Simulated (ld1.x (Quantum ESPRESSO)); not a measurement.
# Fr: pseudopotential generation

Francium (Fr, Z = 87), core [Rn], reference valence 6d0 7s0.5 7p0.5, valence charge 1. Level asked for: PAW potential, PBEsol, scalar-relativistic, made with ld1.x (Quantum ESPRESSO) 7.5.

**Input**
```
 &input
   title='Fr', zed=87., rel=1, dft='PBESOL', iswitch=3,
   config='[Rn] 6d0 7s0.5 7p0.5',
   nld=3, rlderiv=5.15, eminld=-2.0, emaxld=5.0, deld=0.02
 /
 &inputp
   pseudotype=3, lpaw=.true., tm=.true., lloc=-1, rcloc=3.75,
   nlcc=.true., new_core_ps=.true., rcore=2.40,
   which_augfun='GAUSS', rmatch_augfun=3.45,
   file_pseudopw='Fr.UPF', file_wfcaegen='ae.wfc', file_wfcncgen='nc.wfc', file_beta='beta', file_chi='chi', file_wfcusgen='us.wfc'
 /
6
7S  1  0   0.50   0.00  3.25  4.05  0.0
7S  1  0   0.00   1.40  3.25  4.05  0.0
7P  2  1   0.50   0.00  3.40  4.15  0.0
7P  2  1   0.00   1.65  3.40  4.15  0.0
6D  3  2   0.00   0.00  4.40  4.75  0.0
6D  3  2   0.00   3.15  4.40  4.75  0.0
 &test
   configts(1)='6d0 7s0.5 7p0.5'
 /
```

Launched with:
```bash
ld1.x < Fr.in > Fr.out
```

**Log**
```
     Program LD1 v.7.5
     --------------------------- All-electron run ----------------------------

     Fr
     scalar relativistic calculation

     atomic number is 87.00
     dft =PBESOL   lsd =0 sic =0 latt =0  beta=0.20 tr2=1.0E-14
     Exchange-correlation= PBESOL
                           (   1   4  10   8   0   0   0)
     mesh =1287 r(mesh) = 100.39294 a.u. xmin = -7.00 dx = 0.01250
     1 Ry =  13.60569312 eV, c = 137.03599908

     n l     nl                  e(Ry)          e(Ha)          e(eV)
     1 0     1S 1( 2.00)     -7451.8416     -3725.9208   -101387.4700
     2 0     2S 1( 2.00)     -1363.2837      -681.6418    -18548.4196
     2 1     2P 1( 6.00)     -1152.0003      -576.0002    -15673.7632
     3 0     3S 1( 2.00)      -336.3118      -168.1559     -4575.7554
     3 1     3P 1( 6.00)      -276.7980      -138.3990     -3766.0283
     4 0     4S 1( 2.00)       -81.3827       -40.6913     -1107.2679
     4 1     4P 1( 6.00)       -61.9118       -30.9559      -842.3523
     3 2     3D 1(10.00)      -220.8163      -110.4081     -3004.3582
     5 0     5S 1( 2.00)       -16.3589        -8.1794      -222.5735
     5 1     5P 1( 6.00)       -10.6049        -5.3024      -144.2868
     4 2     4D 1(10.00)       -40.8627       -20.4314      -555.9656
     6 0     6S 1( 2.00)        -2.1547        -1.0774       -29.3167
     5 2     5D 1(10.00)        -4.2921        -2.1460       -58.3969
     4 3     4F 1(14.00)       -18.0078        -9.0039      -245.0088
     6 1     6P 1( 6.00)        -0.9557        -0.4779       -13.0036
     6 2     6D 1( 0.00)        -0.0464        -0.0232        -0.6318
     7 0     7S 1( 0.50)        -0.1879        -0.0939        -2.5563
     7 1     7P 1( 0.50)        -0.0714        -0.0357        -0.9720

     final scf error:  4.0E-15 reached in  26 iterations

     Etot =  -48504.784130 Ry,  -24252.392065 Ha, -659941.207875 eV

     Ekin =   55887.744412 Ry,   27943.872206 Ha,  760391.499808 eV
     Encl = -121893.512021 Ry,  -60946.756010 Ha,-1658445.718241 eV
     Eh   =   18344.386720 Ry,    9172.193360 Ha,  249588.096242 eV
     Exc  =    -843.403242 Ry,    -421.701621 Ha,  -11475.085685 eV

     normalization and overlap integrals

     s(1S/1S) =  1.000000  <r> =   0.0148  <r2> =    0.0003  r(max) =   0.0090
     s(2S/2S) =  1.000000  <r> =   0.0622  <r2> =    0.0046  r(max) =   0.0528
     s(2P/2P) =  1.000000  <r> =   0.0572  <r2> =    0.0040  r(max) =   0.0443
     s(3S/3S) =  1.000000  <r> =   0.1605  <r2> =    0.0295  r(max) =   0.1491
     s(3P/3P) =  1.000000  <r> =   0.1635  <r2> =    0.0310  r(max) =   0.1491
     s(4S/4S) =  1.000000  <r> =   0.3502  <r2> =    0.1383  r(max) =   0.3317
     s(4P/4P) =  1.000000  <r> =   0.3752  <r2> =    0.1598  r(max) =   0.3531
     s(3D/3D) =  1.000000  <r> =   0.1484  <r2> =    0.0258  r(max) =   0.1220
     s(5S/5S) =  1.000000  <r> =   0.7495  <r2> =    0.6281  r(max) =   0.7023
     s(5P/5P) =  1.000000  <r> =   0.8475  <r2> =    0.8071  r(max) =   0.7859
     s(4D/4D) =  1.000000  <r> =   0.3915  <r2> =    0.1765  r(max) =   0.3576
     s(6S/6S) =  1.000000  <r> =   1.7602  <r2> =    3.4743  r(max) =   1.5826
     s(5D/5D) =  1.000000  <r> =   1.0345  <r2> =    1.2223  r(max) =   0.9018
     s(4F/4F) =  1.000000  <r> =   0.3972  <r2> =    0.1864  r(max) =   0.3156
     s(6P/6P) =  1.000000  <r> =   2.2486  <r2> =    5.7349  r(max) =   1.9330
     s(6D/6D) =  1.000000  <r> =   6.5829  <r2> =   54.5599  r(max) =   3.9416
     s(7S/7S) =  1.000000  <r> =   5.4841  <r2> =   34.3945  r(max) =   4.4664
     s(7P/7P) =  1.000000  <r> =   8.3115  <r2> =   78.3138  r(max) =   7.1821

     ------------------------ End of All-electron run ------------------------

     --------------------- Generating PAW atomic setup --------------------

      Generating local potential from pseudized AE potential:
      Matching radius rcloc =   3.7500

      Local pseudo, rcloc= 3.797 Estimated cut-off energy=     1.73 Ry

      Computing core charge for nlcc:

       r > 2.42 : true rho core
      Core charge pseudized with two Bessel functions
      Integrated core pseudo-charge :  13.39
      Wfc-us  7S rcutus= 4.092  Estimated cut-off energy=     7.28 Ry
      Wfc-us  7S rcutus= 4.092  Estimated cut-off energy=     5.36 Ry
      Wfc-us  7P rcutus= 4.196  Estimated cut-off energy=     9.34 Ry
      Wfc-us  7P rcutus= 4.196  Estimated cut-off energy=     6.41 Ry
      Wfc-us  6D rcutus= 4.755  Estimated cut-off energy=     4.93 Ry
      Wfc-us  6D rcutus= 4.755  Estimated cut-off energy=     8.86 Ry

     Required augmentation: GAUSS   radius:    3.450000
     Message from routine us2paw:
     GAUSS augmentation functions are ususally harder than BESSEL; use BESSEL instead unless you have discontinuity in local potential

 %%%%%%%%%%%%%%%%%%%%%%%%%%%%%%%%%%%%%%%%%%%%%%%%%%%%%%%%%%%%%%%%%%%%%%%%%%%%%%
     Error in routine new_paw_hamiltonian (1):
     negative rho
 %%%%%%%%%%%%%%%%%%%%%%%%%%%%%%%%%%%%%%%%%%%%%%%%%%%%%%%%%%%%%%%%%%%%%%%%%%%%%%

     stopping ...
```

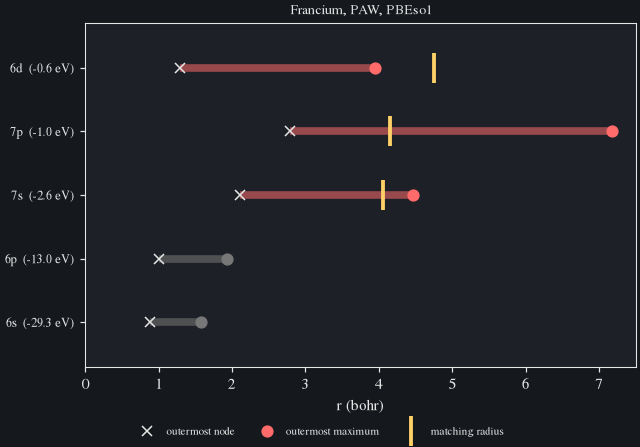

Outer shells of the all-electron reference atom: each bar runs from the outermost node (or the nucleus) to the outermost maximum of u(r); the tick is the radius chosen for the pseudo-wave. Shells without a tick have no pseudo-wave of their own. Levels, nodes and maxima are from ld1.x, scalar-relativistic.

- Radii against the shells: 7s: 4.05 bohr, between node and maximum; 7p: 4.15 bohr, between node and maximum; 6d: 4.75 bohr, outside the maximum.

**Outcome**

```tsv
quantity	value
outcome	ended with an error
hardware	1 CPU thread, shared host
wall time	0.85 s
```

**What went wrong**

The generator stopped with the message “new_paw_hamiltonian: negative rho”. In words: the spherical valence density built from the smooth waves and the augmentation charge turned negative at some radius.
